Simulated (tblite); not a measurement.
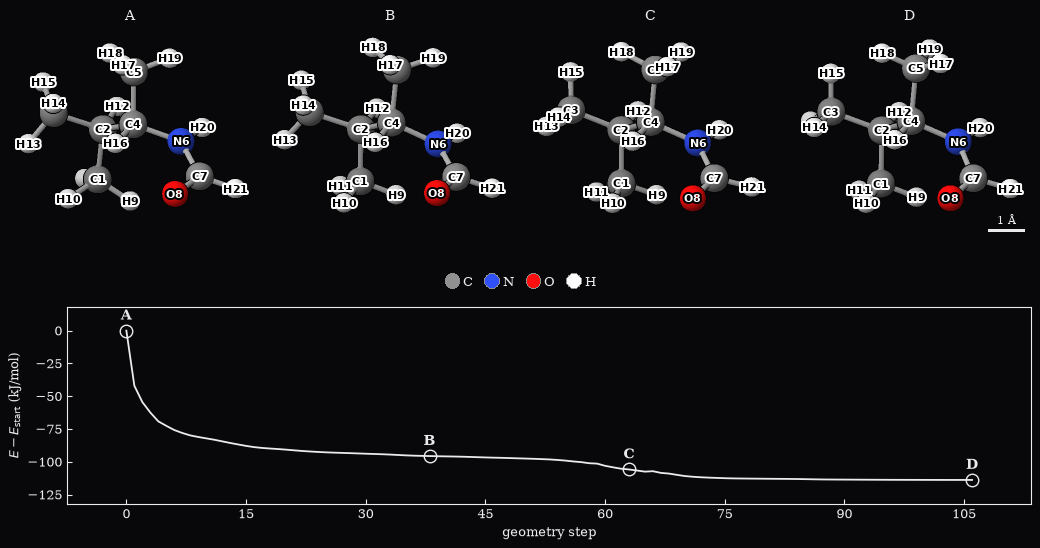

Frames of a relaxation of C6H13NO, marked on the history of the run. A ball-and-stick model, seen at a tilt.

Level of theory: GFN2-xTB geometry optimisation, gas phase (tblite). 

What happens along the run?

The largest move after the best rigid fit is that of H13, 1.18 Å. Largest moves by element: H 1.18 Å, C 0.28 Å, O 0.25 Å, N 0.11 Å. Some distances before and after: N6–C7 1.441 → 1.343 Å, C7–O8 1.264 → 1.205 Å, C1–H11 1.138 → 1.088 Å, C1–H10 1.133 → 1.087 Å. Bond angles that change, for instance: N6–C7–H21 119.6° → 111.8°, C2–C4–C5 105.9° → 112.8°, C3–C2–C4 104.9° → 111.1°. Among other motions, groups turn about C4–C5 by about 60°, C2–C3 by about 55°, C1–C2 by about 25°. Over 106 geometry steps the energy falls by 113.8 kJ/mol. The run took 0.52 s on 1 thread of Intel(R) Xeon(R) 6975P-C (shared host). From step 0 to 38: H10 moves most (0.56 Å), energy −95.6 kJ/mol. From step 38 to 63: H19 moves most (0.61 Å), energy −10.2 kJ/mol. From step 63 to 106: H17 moves most (0.45 Å), energy −7.99 kJ/mol.

```tsv
step	E − E(0), kJ/mol
0	0.00
1	-41.98
2	-54.44
3	-62.42
4	-69.15
5	-72.56
6	-75.76
7	-78.01
8	-79.86
9	-81.07
10	-82.11
15	-87.87
20	-90.72
25	-92.77
30	-93.83
35	-95.08
40	-95.87
45	-96.67
50	-97.52
55	-99.06
61	-104.20
66	-107.16
71	-111.40
76	-112.65
81	-112.96
86	-113.34
91	-113.60
96	-113.74
101	-113.81
106	-113.83
```
